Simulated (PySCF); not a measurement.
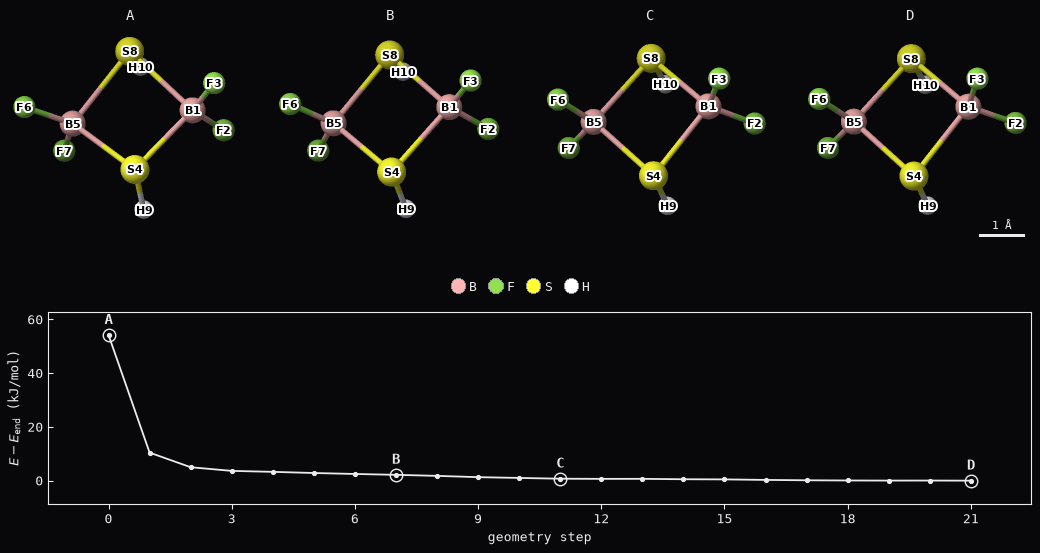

Frames of a relaxation of B2H2S2F4, marked on the history of the run. Style: ball-and-stick. Shown from a free direction.

The start comes from GFN2-xTB. Its atoms were then displaced at random by about 0.03 Å.

Method: PySCF 2.14.0, density-fitted response routines, PBE0-D3(BJ)/def2-SVP geometry optimisation, gas phase. 

> What happens along the run?

After 21 geometry steps the energy has fallen by 54.2 kJ/mol. F6 moves most after the best rigid fit: 0.50 Å. By element the largest moves are F 0.50 Å, H 0.48 Å, S 0.29 Å, B 0.13 Å. Near-neighbour distances that change, for instance: B1–S8 2.124 → 2.023 Å, B5–S8 2.100 → 2.020 Å, B1–F3 1.262 → 1.338 Å, S4–H9 1.287 → 1.351 Å. Among the angles between lasting bonds that change: F2–B1–F3 123.5° → 118.4°, S4–B5–S8 92.7° → 97.1°, F2–B1–S8 106.6° → 110.8°. Among other motions, torsion angles change about S4–B5 by about 25°, B5–S8 by about 20°. From step 0 to 7: F6 moves most (0.20 Å), energy −52.0 kJ/mol. From step 7 to 11: H10 moves most (0.29 Å), energy −1.44 kJ/mol. From step 11 to 21: F3 moves most (0.04 Å), energy −0.73 kJ/mol.

```
step  E − E(0), kJ/mol
   0              0.00
   1            -43.76
   2            -49.19
   3            -50.56
   4            -50.91
   5            -51.35
   6            -51.71
   7            -52.03
   8            -52.41
   9            -52.89
  10            -53.18
  11            -53.47
  12            -53.53
  13            -53.52
  14            -53.67
  15            -53.72
  16            -53.92
  17            -54.06
  18            -54.13
  19            -54.17
  20            -54.15
  21            -54.20
```

The PBE0-D3(BJ)/def2-SVP geometry optimisation behind this (10 atoms in its input) took 2.6 min (wall time) on one thread of Arm Neoverse V1, with a peak memory of 0.49 GiB. The host was shared with other jobs, which can slow a run.
